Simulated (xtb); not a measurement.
**GFN2-xTB run of C3H2OS (SMILES O=c1cc1S)**

What is the vertical ionisation energy of C3H2OS at GFN2-xTB? 

The results are computed with xtb 6.7.1.

9 further runs of the same task are left out: 9 set aside as unsound or not needed.

## (1) Starting point

C3H2OS has 7 atoms, charge 0, and is taken as a singlet. SMILES: `O=c1cc1S`. Geometry: relaxed at GFN2-xTB. This is one conformer, not always the lowest.

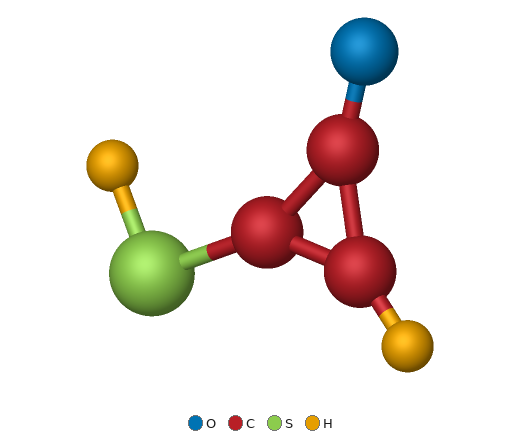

Viewed from a chosen angle; oxygen blue, carbon red, sulfur green, hydrogen amber.

## (2) Energy and gradient at GFN2-xTB

mol.xyz reads:

```xyz
7

O     -1.20960000    -1.41659000     1.16731000
C     -0.33869000    -0.72604000     0.74365000
C      0.95964000    -0.17246000     0.71188000
C      0.09266000     0.23917000    -0.25393000
S     -0.08702000     1.24135000    -1.61529000
H      1.94664000    -0.08173000     1.10313000
H     -1.36363000     0.91630000    -1.85674000
```

Run with:

```bash
$ xtb --grad --json -u 0 --gfn 2 -- mol.xyz | tee run.log
```

The program printed:

```text
* xtb version 6.7.1
[...]
          :  # basis functions                  28          :
[...]
          :  # electrons                        26          :
[...]
          :  Hamiltonian                  GFN2-xTB          :
[...]
          :  net charge                          0          :
          :  unpaired electrons                  0          :
[...]
   *** convergence criteria satisfied after 12 iterations ***
[...]
         ::                     SUMMARY                     ::
         :::::::::::::::::::::::::::::::::::::::::::::::::::::
         :: total energy             -14.653096146386 Eh    ::
         :: gradient norm              0.000553291610 Eh/a0 ::
         :: HOMO-LUMO gap              3.467984887549 eV    ::
         ::.................................................::
         :: SCC energy               -14.833208277658 Eh    ::
         :: -> isotropic ES            0.027736918403 Eh    ::
         :: -> anisotropic ES          0.002067093180 Eh    ::
         :: -> anisotropic XC          0.004588972197 Eh    ::
         :: -> dispersion             -0.004196887948 Eh    ::
         :: repulsion energy           0.180112131273 Eh    ::
         :: add. restraining           0.000000000000 Eh    ::
         :: total charge               0.000000000000 e     ::
         :::::::::::::::::::::::::::::::::::::::::::::::::::::
[...]
        13        2.0000           -0.3976146             -10.8196 (HOMO)
        14                         -0.2701685              -7.3517 (LUMO)
[...]
     #   Z          covCN         q      C6AA      α(0)
     1   8 O        0.856    -0.352    20.747     6.107
     2   6 C        2.815     0.258    22.666     7.800
     3   6 C        2.893    -0.065    29.613     8.922
     4   6 C        2.935     0.024    27.459     8.594
     5  16 S        1.904    -0.127   146.393    20.364
     6   1 H        0.927     0.082     1.955     2.186
     7   1 H        0.922     0.180     1.208     1.719
[...]
     #   Z sym  total        # sym  WBO       # sym  WBO       # sym  WBO
 ---------------------------------------------------------------------------
     1   8 O    2.155 --     2 C    1.766     3 C    0.171     4 C    0.158
     2   6 C    3.934 --     1 O    1.766     3 C    1.114     4 C    0.979
     3   6 C    3.929 --     4 C    1.526     2 C    1.114     6 H    0.958
                             1 O    0.171     5 S    0.151
     4   6 C    3.872 --     3 C    1.526     5 S    1.188     2 C    0.979
                             1 O    0.158
     5  16 S    2.398 --     4 C    1.188     7 H    0.946     3 C    0.151
     6   1 H    0.993 --     3 C    0.958
     7   1 H    0.968 --     5 S    0.946
 ---------------------------------------------------------------------------
[...]
molecular dipole:
                 x           y           z       tot (Debye)
 q only:        0.387       0.621      -0.584
   full:        0.526       0.662      -0.564       2.584
molecular quadrupole (traceless):
[...]
          | TOTAL ENERGY              -14.653096146386 Eh   |
          | GRADIENT NORM               0.000553291610 Eh/α |
          | HOMO-LUMO GAP               3.467984887549 eV   |
           -------------------------------------------------
[...]
```

Standard error:

```text
normal termination of xtb
```

Run time: 0.029 s. Hardware: 1 thread of Intel Xeon Platinum 8488C (Sapphire Rapids), shared host.

## (3) The doublet cation, same level

coord reads:

```
$coord
     -2.285812720347     -2.676967130884      2.205896202537  o
     -0.640031341150     -1.372016755523      1.405294832578  c
      1.813456778236     -0.325902167453      1.345258233599  c
      0.175102022708      0.451965797227     -0.479858154826  c
     -0.164443967365      2.345811524804     -3.052455711847  s
      3.678616463242     -0.154447316166      2.084613579858  h
     -2.576887235323      1.731556047995     -3.508730084638  h
$end
```

Run with:

```bash
$ xtb coord -c 1 -u 1 --grad --gfn2 --parallel 1 | tee xtb.out
```

The program printed:

```text
* xtb version 6.7.1
[...]
          :  # basis functions                  28          :
[...]
          :  # electrons                        25          :
[...]
          :  Hamiltonian                  GFN2-xTB          :
[...]
          :  net charge                          1          :
          :  unpaired electrons                  1          :
[...]
   *** convergence criteria satisfied after 15 iterations ***
[...]
         ::                     SUMMARY                     ::
         :::::::::::::::::::::::::::::::::::::::::::::::::::::
         :: total energy             -14.133108303636 Eh    ::
         :: gradient norm              0.074481239084 Eh/a0 ::
         :: HOMO-LUMO gap              3.649717123250 eV    ::
         ::.................................................::
         :: SCC energy               -14.313220434903 Eh    ::
         :: -> isotropic ES            0.132042351224 Eh    ::
         :: -> anisotropic ES         -0.007237548667 Eh    ::
         :: -> anisotropic XC          0.005441099255 Eh    ::
         :: -> dispersion             -0.003705028876 Eh    ::
         :: repulsion energy           0.180112131268 Eh    ::
         :: add. restraining           0.000000000000 Eh    ::
         :: total charge               1.000000000000 e     ::
         :::::::::::::::::::::::::::::::::::::::::::::::::::::
[...]
        13        1.3112           -0.6373754             -17.3439 (HOMO)
        14                         -0.5032508             -13.6942 (LUMO)
[...]
     #   Z          covCN         q      C6AA      α(0)
     1   8 o        0.856    -0.104    16.575     5.458
     2   6 c        2.815     0.312    21.710     7.634
     3   6 c        2.893     0.015    27.686     8.627
     4   6 c        2.935     0.053    26.817     8.493
     5  16 s        1.904     0.286   129.938    19.186
     6   1 h        0.927     0.206     1.069     1.617
     7   1 h        0.922     0.233     0.945     1.520
[...]
     #   Z sym  total        # sym  WBO       # sym  WBO       # sym  WBO
 ---------------------------------------------------------------------------
     1   8 o    2.218 --     2 c    1.892     3 c    0.143     4 c    0.127
     2   6 c    3.883 --     1 o    1.892     3 c    1.047     4 c    0.897
     3   6 c    3.733 --     4 c    1.510     2 c    1.047     6 h    0.910
                             1 o    0.143     5 s    0.111
     4   6 c    3.813 --     3 c    1.510     5 s    1.261     2 c    0.897
                             1 o    0.127
     5  16 s    2.364 --     4 c    1.261     7 h    0.906     3 c    0.111
     6   1 h    0.940 --     3 c    0.910
     7   1 h    0.936 --     5 s    0.906
 ---------------------------------------------------------------------------
[...]
molecular dipole:
                 x           y           z       tot (Debye)
 q only:        0.184       0.912      -1.058
   full:        0.223       0.969      -1.109       3.786
molecular quadrupole (traceless):
[...]
          | TOTAL ENERGY              -14.133108303636 Eh   |
          | GRADIENT NORM               0.074481239084 Eh/α |
          | HOMO-LUMO GAP               3.649717123250 eV   |
           -------------------------------------------------
[...]
```

Standard error:

```text
normal termination of xtb
```

It took 0.029 s on 1 thread of Intel Xeon Platinum 8488C (Sapphire Rapids), shared host.

## (4) Outcome

Level: GFN2-xTB.

```
                                          quantity          value
                      singlet C3H2OS: total energy   -14.65310 Eh
                     singlet C3H2OS: dipole moment         2.58 D
                       singlet C3H2OS: HOMO energy      -10.82 eV
                       singlet C3H2OS: LUMO energy       -7.35 eV
                     singlet C3H2OS: HOMO–LUMO gap        3.47 eV
                 singlet C3H2OS: dispersion energy  -11.02 kJ/mol
          singlet C3H2OS: largest force on an atom     0.016 eV/Å
    singlet C3H2OS: mean polarisability (D4 model)     55.7 bohr³
                      doublet cation: total energy   -14.13311 Eh
       doublet cation: HOMO energy (partly filled)      -17.34 eV
                       doublet cation: LUMO energy      -13.69 eV
                 doublet cation: dispersion energy   -9.73 kJ/mol
          doublet cation: largest force on an atom     2.967 eV/Å
    doublet cation: mean polarisability (D4 model)     52.5 bohr³
vertical ionisation energy (to the doublet cation)      14.150 eV
```

In words: Removing an electron at fixed nuclei costs 14.15 eV (326 kcal/mol). No empirical shift is applied, and without it xTB methods put this difference several eV too high.
